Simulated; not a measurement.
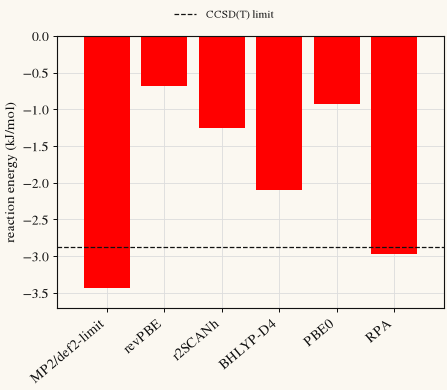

Electronic reaction energy of CH₃ClOZn (C[O][Zn][Cl]) + C₂H₆O (CCO) → C₂H₅ClOZn (CC[O][Zn][Cl]) + CH₄O (CO) (SMILES in brackets) at several levels (functionals in def2-TZVPP unless a basis is named), isolated molecules at PBE0-D4 triple-zeta geometries, minima by their frequencies, no zero-point or thermal terms. The line is frozen-core CCSD(T) at the basis limit (MP2 extrapolated from triple and quadruple zeta, plus CCSD(T) less MP2 in a smaller set). Choice of cores on heavy atoms: Zn/Cu 3s3p. RPA holds a correlation term that converges slowly with the basis, so part of the distance to the limit is basis error. No dispersion term is added to revPBE, r2SCANh and PBE0.

Question: Which level comes closest to the line (CCSD(T) limit), and which misses most?

Answer: Closest RPA (−3.0 kJ/mol), against −2.9 kJ/mol; farthest revPBE (−0.7 kJ/mol).

Question: What range do the values span, the line included?

Answer: From −3.4 kJ/mol (MP2/def2-limit) to −0.7 kJ/mol (revPBE).

Caveats: no scalar relativity up to krypton; one conformer of each flexible molecule.
